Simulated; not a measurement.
# CH5Ga: molecular dynamics, part 2 of 2

Aim: follow the molecule's vibrations and see whether its bonds hold. The start is relaxed first. Runs: 166 steps of 0.25 fs under a Langevin thermostat at 1500 K; 166 steps of 0.5 fs at constant energy, with velocities drawn for 2000 K; 166 steps of 0.5 fs under a Langevin thermostat at 500 K.

RKS BLYP-D4/def2-SVP. The steps go on from the part before.

## 10. Positions and forces

Positions (Å) and forces (eV/Å):

```xyz
7
time_fs=10.5 T=680 dE=0.8555
Ga    0.006    0.001    0.062    1.411    1.522    0.967
H    -0.279   -0.204    1.982    0.407    0.037   -2.072
H     1.455    0.779   -0.589   -0.917   -0.835    0.703
C    -1.655   -0.155   -1.050    1.507   -1.301    1.277
H    -1.378   -0.928   -1.849   -1.048   -0.456    1.561
H    -2.168   -0.164   -0.028   -0.973   -1.121   -1.842
H    -1.921    0.633   -1.694   -0.388    2.154   -0.594
7
time_fs=21.0 T=759 dE=0.8056
Ga    0.000    0.001    0.062   -0.416   -0.056   -2.747
H    -0.167    0.141    1.411   -0.517   -0.043    4.762
H     1.230    0.590   -0.452    2.077    0.538   -1.071
C    -1.555   -0.133   -1.018   -3.019   -4.476    0.452
H    -1.752   -1.032   -1.686    1.340    1.242   -1.254
H    -2.460   -0.697   -0.494    0.976    1.771    0.812
H    -1.926    0.821   -1.326   -0.441    1.024   -0.954
7
time_fs=31.0 T=1269 dE=0.4727
Ga    0.001    0.012    0.059    1.517    0.467    1.676
H    -0.128    0.265    1.981    0.127   -0.306   -2.048
H     1.639    0.320   -0.636   -1.612   -0.348    0.596
C    -1.632   -0.258   -1.013    0.014    1.999   -1.074
H    -1.354   -0.450   -2.134   -1.098   -0.904    1.670
H    -2.601   -0.435   -0.429    0.914   -0.853   -1.151
H    -1.780    0.860   -1.192    0.139   -0.056    0.331
7
time_fs=41.5 T=1401 dE=0.3883
Ga    0.014    0.025    0.074   -2.276   -1.944   -3.352
H    -0.041    0.195    1.428   -0.385    0.885    4.485
H     1.271   -0.126   -0.614    2.236    0.102   -1.392
C    -1.682   -0.261   -1.056    0.714    0.775    0.095
H    -1.442   -0.505   -2.154   -0.359    0.425    1.250
H    -2.638   -0.795   -0.689    1.189    0.996   -0.249
H    -1.686    0.915   -0.891   -1.118   -1.240   -0.837
7
time_fs=52.0 T=1747 dE=0.1620
Ga    0.016    0.018    0.074    0.565   -0.063    0.346
H    -0.077    0.460    1.916    0.184   -0.468   -2.043
H     1.455   -0.351   -0.897   -1.068    0.404    1.142
C    -1.646   -0.188   -1.058   -3.104    0.530   -0.226
H    -1.579   -0.513   -2.129    0.724    0.390    0.233
H    -2.401   -0.972   -0.707    0.887    0.216    0.411
H    -2.454    0.701   -1.082    1.814   -1.008    0.136
7
time_fs=62.0 T=1459 dE=0.3481
Ga    0.015    0.009    0.073   -1.624    1.170   -1.782
H    -0.006    0.543    1.407   -0.047    0.692    2.645
H     1.293   -0.375   -0.594    1.118   -0.717   -0.729
C    -1.706   -0.133   -1.056    0.436    2.249    0.484
H    -1.143   -0.289   -1.939    0.221   -0.811   -1.775
H    -1.767   -1.012   -0.458   -1.284   -2.025    0.229
H    -2.670    0.445   -1.284    1.180   -0.558    0.927
7
time_fs=72.5 T=1991 dE=0.0055
Ga    0.001    0.016    0.063    1.078    0.543    1.783
H     0.065    0.719    1.813   -0.067   -0.713   -1.843
H     1.435   -0.711   -0.528   -1.039    0.521    0.384
C    -1.626   -0.132   -1.028   -1.087   -0.275    0.815
H    -1.266   -0.332   -2.018    0.098    0.682   -1.607
H    -1.846   -1.185   -0.817   -0.268   -0.896    0.678
H    -2.658    0.343   -0.924    1.285    0.136   -0.210
7
time_fs=83.0 T=2079 dE=-0.0551
Ga   -0.006    0.030    0.067    1.517   -1.832   -0.503
H     0.091    0.665    1.467   -0.148    0.572    0.364
H     1.223   -0.978   -0.358   -0.062    0.504    0.199
C    -1.550   -0.251   -1.057   -1.823    2.725    2.322
H    -1.716    0.175   -2.001    0.626    0.399   -2.493
H    -2.100   -1.178   -1.004   -0.222   -0.991    0.273
H    -2.211    0.573   -0.541    0.111   -1.378   -0.161
```

On run 2: The temperature starts at 2000 K and averages 1700 K in the second half, where it ranges from 800 to 2618 K. The total energy strays from its start by at most 0.84 meV/atom, 0.5 % of the mean kinetic energy, which is good for a step of 0.5 fs. The bonds all hold.

## 11. Run 3

166 steps of 0.5 fs under a Langevin thermostat at 500 K, starting from the last frame of an earlier run, with new velocities.

input.yaml reads:

```yaml
crystal:
  periodic: [false, false, false]
  atoms:
    - { symbol: Ga, position_ang: [-0.005887, 0.029891, 0.067141] }
    - { symbol: H, position_ang: [0.090962, 0.664899, 1.466984] }
    - { symbol: H, position_ang: [1.2232, -0.978091, -0.357583] }
    - { symbol: C, position_ang: [-1.549667, -0.251013, -1.056766] }
    - { symbol: H, position_ang: [-1.716516, 0.175371, -2.001289] }
    - { symbol: H, position_ang: [-2.099633, -1.17756, -1.004244] }
    - { symbol: H, position_ang: [-2.211248, 0.573061, -0.540598] }
basis:
  gaussian: { orbitals: def2-SVP }
hamiltonian:
  xc: blyp
  dispersion: d4
md:
  timestep: 0.5
  n_steps: 166
  ensemble: nvt_langevin
  temperature: 500.0
  initial_velocities: maxwell_boltzmann
  seed: 847987
  friction: 0.05
```

Launch:

```
> dft run input.yaml --threads 1 --pin off --max-ram 2048MiB --backend cpu --events-out ev --progress --plain --runs-dir out
```

Output, cut to the lines that bear on the results:

```text
Warning: RAYON_NUM_THREADS=1 ignored (pool sized by the plan → 1); use --threads N
[...]
Functional definition: BLYP
[...]
803 factors; their error is unknown
[...]
mean field -53488.58872503 eV, -1965.6693797773 hartree, gradient 5.5e-5 eV, S^2 0.000000; 0 other end points of the search recorded, 0 dependent functions left out
[...]
reference -53488.58902499 eV, -1965.6693908007 hartree; 21, 21 occupied and 50, 50 virtual orbitals, 803 factors
md step     0: t =     0.00 fs  T =   428.6 K  F+E_penalty+E_count = -53488.78968042 eV  E_kin = 0.387780 eV  (26 SCF iters)
[...]
md step    21: t =    10.50 fs  T =   769.4 K  F+E_penalty+E_count = -53489.06913017 eV  E_kin = 0.696124 eV  (28 SCF iters, 3 dispersion substeps)
[...]
md step    42: t =    21.00 fs  T =   687.4 K  F+E_penalty+E_count = -53488.99967209 eV  E_kin = 0.621966 eV  (27 SCF iters, 3 dispersion substeps)
[...]
md step    63: t =    31.50 fs  T =   536.2 K  F+E_penalty+E_count = -53489.15522227 eV  E_kin = 0.485147 eV  (28 SCF iters, 3 dispersion substeps)
[...]
md step    82: t =    41.00 fs  T =   505.1 K  F+E_penalty+E_count = -53489.20581490 eV  E_kin = 0.457045 eV  (27 SCF iters, 3 dispersion substeps)
md step    83: t =    41.50 fs  T =   574.5 K  F+E_penalty+E_count = -53489.20786918 eV  E_kin = 0.519801 eV  (27 SCF iters, 3 dispersion substeps)
```

## 12. More of the same log: dynamics from the last frame of an earlier run

The log, continued, cut to the lines that bear on the results:

```text
md step    84: t =    42.00 fs  T =   536.9 K  F+E_penalty+E_count = -53489.20682525 eV  E_kin = 0.485778 eV  (27 SCF iters, 3 dispersion substeps)
[...]
md step   104: t =    52.00 fs  T =   483.4 K  F+E_penalty+E_count = -53489.21392984 eV  E_kin = 0.437383 eV  (27 SCF iters, 3 dispersion substeps)
[...]
md step   124: t =    62.00 fs  T =   372.0 K  F+E_penalty+E_count = -53489.19173123 eV  E_kin = 0.336593 eV  (27 SCF iters, 3 dispersion substeps)
[...]
md step   144: t =    72.00 fs  T =   521.8 K  F+E_penalty+E_count = -53489.16311367 eV  E_kin = 0.472159 eV  (27 SCF iters, 3 dispersion substeps)
[...]
md step   164: t =    82.00 fs  T =   430.4 K  F+E_penalty+E_count = -53489.14528185 eV  E_kin = 0.389398 eV  (28 SCF iters, 3 dispersion substeps)
[...]
md step   165: t =    82.50 fs  T =   407.0 K  F+E_penalty+E_count = -53489.11616108 eV  E_kin = 0.368303 eV  (27 SCF iters, 3 dispersion substeps)
[...]
md step   166: t =    83.00 fs  T =   339.2 K  F+E_penalty+E_count = -53489.07326841 eV  E_kin = 0.306936 eV  (26 SCF iters, 3 dispersion substeps)
Total energy: -53489.07357039 eV, -1965.6871975154 hartree
Atom 0 at    -0.225176     0.054256     0.019173 Å, force     0.218598     0.820443     0.839768 eV/Å
Atom 1 at     0.326813     1.121810     1.125407 Å, force    -0.085067    -0.343538    -0.308320 eV/Å
Atom 2 at     0.776075    -0.967411    -0.672556 Å, force    -0.008023    -0.084649     0.066053 eV/Å
Atom 3 at    -2.068060     0.046794    -0.745013 Å, force     2.843955     0.613011    -0.711320 eV/Å
Atom 4 at    -1.561921    -0.108814    -1.737307 Å, force    -1.168164     0.602634    -0.330359 eV/Å
Atom 5 at    -2.383127    -0.914233    -0.497737 Å, force    -1.332736    -2.255226     0.613681 eV/Å
Atom 6 at    -2.771905     0.841659    -0.571818 Å, force    -0.468562     0.647325    -0.169502 eV/Å
Dipole moment:    -0.147136    -0.053613    -0.060730 e Å
```

Run time: 4.4 min. Hardware: 1 thread of Arm Neoverse V1, shared host; peak memory 0.12 GiB.

## 13. The trajectory

One step in 7; energies are changes from step 0:

| time (fs) | T (K) | potential energy change (meV/atom) |
| --- | --- | --- |
| 0.0 | 429 | 0.0 |
| 3.5 | 653 | -16.2 |
| 7.0 | 650 | -45.2 |
| 10.5 | 769 | -39.9 |
| 14.0 | 990 | -58.0 |
| 17.5 | 636 | -28.7 |
| 21.0 | 687 | -30.0 |
| 24.5 | 643 | -47.9 |
| 28.0 | 290 | -35.9 |
| 31.5 | 536 | -52.2 |
| 35.0 | 236 | -34.4 |
| 38.5 | 532 | -64.3 |
| 42.0 | 537 | -59.6 |
| 45.5 | 601 | -70.0 |
| 49.0 | 453 | -56.3 |
| 52.5 | 464 | -58.7 |
| 56.0 | 466 | -56.7 |
| 59.5 | 445 | -59.3 |
| 63.0 | 397 | -58.0 |
| 66.5 | 406 | -45.5 |
| 70.0 | 580 | -59.1 |
| 73.5 | 537 | -51.7 |
| 77.0 | 417 | -70.7 |
| 80.5 | 509 | -54.7 |
| 83.0 | 339 | -40.5 |

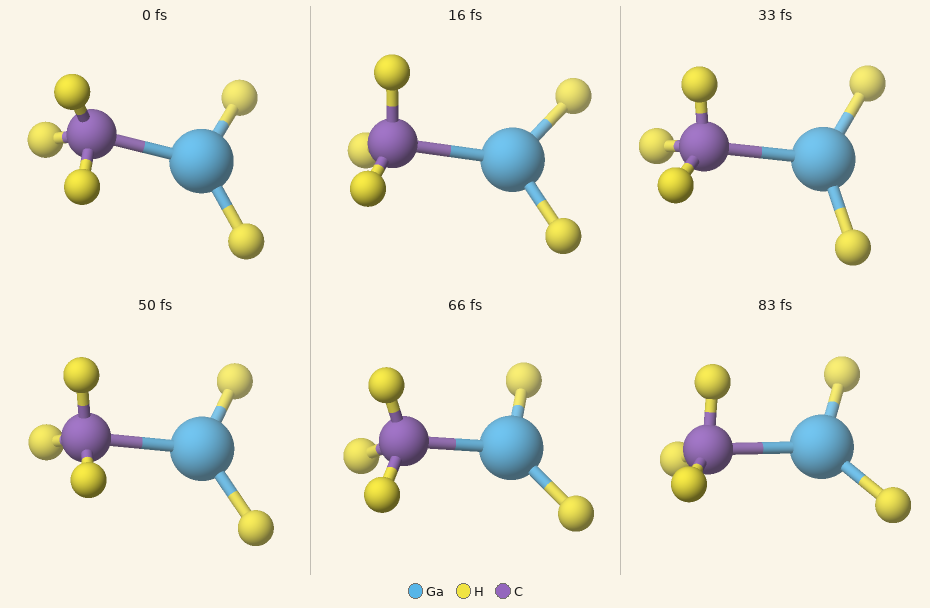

Six frames of the run, seen from a chosen angle. Sticks join atoms within a bonding distance in each frame.

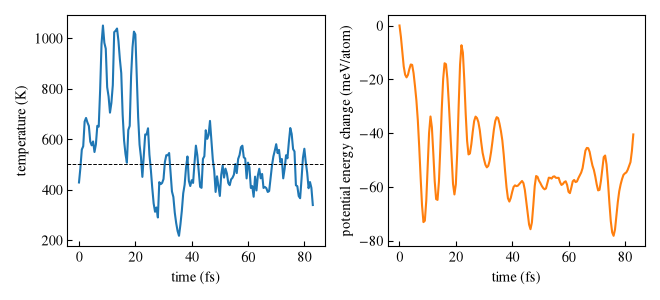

Traces against time; each panel has its own scale. The dashed line is the set temperature.

## 14. Frames from the trajectory

Extended XYZ, with forces in eV/Å:

```xyz
7
time_fs=10.5 T=769 dE=-0.2795
Ga   -0.011    0.031    0.046    0.680    0.184   -0.071
H     0.275    0.914    1.376   -0.533   -0.094   -0.212
H     1.403   -0.646   -0.306   -0.197   -0.173   -0.221
C    -1.698   -0.173   -1.057   -1.128    0.772    6.047
H    -1.604    0.030   -2.041    0.333    0.917   -3.944
H    -2.011   -1.210   -0.876   -0.240   -0.362   -0.127
H    -2.460    0.535   -0.470    1.085   -1.245   -1.471
7
time_fs=21.0 T=687 dE=-0.2100
Ga   -0.024    0.050    0.061   -1.722    1.369   -0.006
H    -0.061    1.032    1.333    0.086   -0.249    0.067
H     1.356   -0.465   -0.391    0.380   -0.497   -0.296
C    -1.843   -0.064   -1.015   -1.033   -0.309    3.869
H    -1.568    0.068   -1.987    0.898    0.327   -3.628
H    -2.070   -1.151   -0.865   -0.348    0.293   -0.240
H    -2.805    0.587   -0.824    1.739   -0.933    0.234
7
time_fs=31.0 T=537 dE=-0.3693
Ga   -0.060    0.070    0.074   -1.677    0.455   -0.221
H    -0.307    0.944    1.416    0.558   -0.282   -0.162
H     1.250   -0.593   -0.574   -0.257    0.132    0.254
C    -1.906   -0.002   -0.967    0.214   -0.143   -0.391
H    -1.595    0.029   -2.034   -0.046    0.495   -0.159
H    -2.337   -1.028   -0.980   -0.029   -0.119    0.529
H    -2.787    0.720   -0.810    1.237   -0.536    0.150
7
time_fs=41.5 T=574 dE=-0.4182
Ga   -0.091    0.080    0.059   -1.390   -0.708   -0.370
H    -0.185    0.824    1.409    0.290    0.423    0.488
H     1.106   -0.794   -0.448    0.301    0.059   -0.114
C    -1.892   -0.008   -0.949    0.034    2.811   -0.429
H    -1.610    0.245   -2.054   -0.725   -0.467    1.300
H    -2.478   -0.922   -0.889   -0.003   -0.842   -0.122
H    -2.648    0.831   -0.551    1.492   -1.277   -0.753
7
time_fs=52.0 T=483 dE=-0.4242
Ga   -0.148    0.091    0.062    0.356   -0.590   -0.065
H     0.102    0.946    1.433   -0.107   -0.214   -0.523
H     1.001   -0.915   -0.511   -0.114    0.340    0.247
C    -1.920    0.041   -0.926    1.244    2.159   -0.394
H    -1.736    0.276   -2.038   -0.222   -0.330    1.155
H    -2.335   -0.971   -0.821   -0.606    0.114    0.241
H    -2.372    0.974   -0.429   -0.551   -1.480   -0.661
7
time_fs=62.0 T=372 dE=-0.4021
Ga   -0.183    0.096    0.043    1.000   -0.378   -0.091
H     0.226    0.958    1.288   -0.007    0.124    0.142
H     0.779   -1.022   -0.551    0.290    0.011    0.129
C    -1.870    0.095   -0.880   -0.869    2.961   -0.402
H    -1.844    0.179   -2.021   -0.152    0.155    1.199
H    -2.291   -0.822   -0.617   -0.900   -2.636    0.287
H    -2.585    0.804   -0.317    0.637   -0.237   -1.264
7
time_fs=72.5 T=445 dE=-0.3426
Ga   -0.202    0.078    0.016    0.810    0.399    0.603
H     0.273    1.006    1.219    0.032   -0.083   -0.084
H     0.708   -1.005   -0.653    0.374   -0.191   -0.011
C    -1.941    0.076   -0.764   -0.207    2.635   -3.320
H    -1.866    0.212   -1.960    0.078   -0.558    2.059
H    -2.340   -0.861   -0.582   -0.999   -2.958    0.178
H    -2.768    0.746   -0.525   -0.088    0.756    0.575
7
time_fs=83.0 T=339 dE=-0.2836
Ga   -0.225    0.054    0.019    0.219    0.820    0.840
H     0.327    1.122    1.125   -0.085   -0.344   -0.308
H     0.776   -0.967   -0.673   -0.008   -0.085    0.066
C    -2.068    0.047   -0.745    2.844    0.613   -0.711
H    -1.562   -0.109   -1.737   -1.168    0.603   -0.330
H    -2.383   -0.914   -0.498   -1.333   -2.255    0.614
H    -2.772    0.842   -0.572   -0.469    0.647   -0.170
```

Reading of run 3. Against a set 500 K the second half averages 484 K with a spread of 73 K. The bonding pattern survives the run.

## 15. Outcome

This closing draws on all 2 parts.

| quantity | value |
| --- | --- |
| relaxation of the start | 3 moves, 0.016 eV lower |
| run 1: length | 166 steps of 0.25 fs |
| run 1: temperature, first and last step | 1286 and 503 K |
| run 1: temperature, second half | mean 808 K, from 491 to 1140 K |
| run 1: potential energy, second half | +67 meV/atom from this run's first step |
| run 1: bonds formed or broken | 0 |
| run 2: length | 166 steps of 0.5 fs |
| run 2: temperature, first and last step | 2000 and 2079 K |
| run 2: temperature, second half | mean 1700 K, from 800 to 2618 K |
| run 2: potential energy, second half | +28 meV/atom from this run's first step |
| run 2: largest change of the total energy | 0.84 meV/atom |
| run 2: bonds formed or broken | 0 |
| run 3: length | 166 steps of 0.5 fs |
| run 3: temperature, first and last step | 429 and 339 K |
| run 3: temperature, second half | mean 484 K, from 339 to 672 K |
| run 3: potential energy, second half | -58 meV/atom from this run's first step |
| run 3: bonds formed or broken | 0 |

**Reading.** Mean temperatures of the second halves: 808 K, 1700 K, 484 K. No bond formed or broke in any run. 83 fs on 7 atoms is far too short and small for converged averages. The nuclei move classically, without zero-point motion, which matters most for hydrogen.
